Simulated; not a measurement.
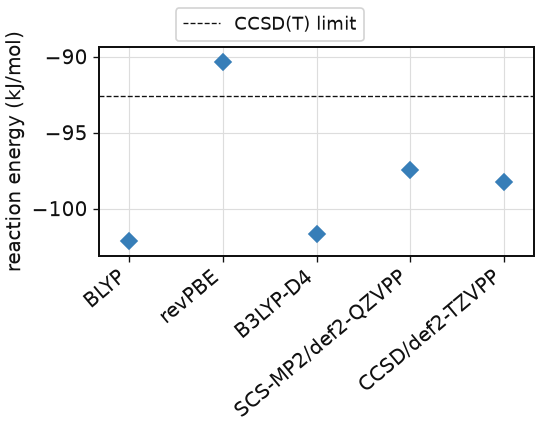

Electronic reaction energy of CH₇BSn (B[CH2][SnH3]) + SiH₄O₄ (O[Si](O)(O)O) → BSiH₅O₄ (BO[Si](O)(O)O) + CH₆Sn ([CH3][SnH3]) (SMILES in brackets) at several levels (functionals in def2-TZVPP unless a basis is named), isolated molecules at PBE0-D4 triple-zeta geometries, minima by their frequencies, no zero-point or thermal terms. The line is frozen-core CCSD(T) at the basis limit (MP2 extrapolated from triple and quadruple zeta, plus CCSD(T) less MP2 in a smaller set). No dispersion term is added to BLYP and revPBE. The distance of SCS-MP2/def2-QZVPP and CCSD/def2-TZVPP to the limit includes basis error. Core potentials past Kr.

### What do zero-point energy and temperature add?

Zero-point change −0.8 kJ/mol; at 298.15 K and 1 bar the CCSD(T) limit plus thermal terms gives an enthalpy of reaction of −92.2 and a free energy of −93.7 kJ/mol (harmonic PBE0-D4 modes, ideal gas).

### Which level comes closest to the line (CCSD(T) limit), and which misses most?

Closest revPBE (−90.3 kJ/mol), against −92.6 kJ/mol; farthest BLYP (−102.2 kJ/mol).

Caveats: outer-core shells are correlated without core-valence functions, which makes the correlated values less sure; spin-orbit coupling is left out, and with Sn it can shift these values; one conformer of each flexible molecule.
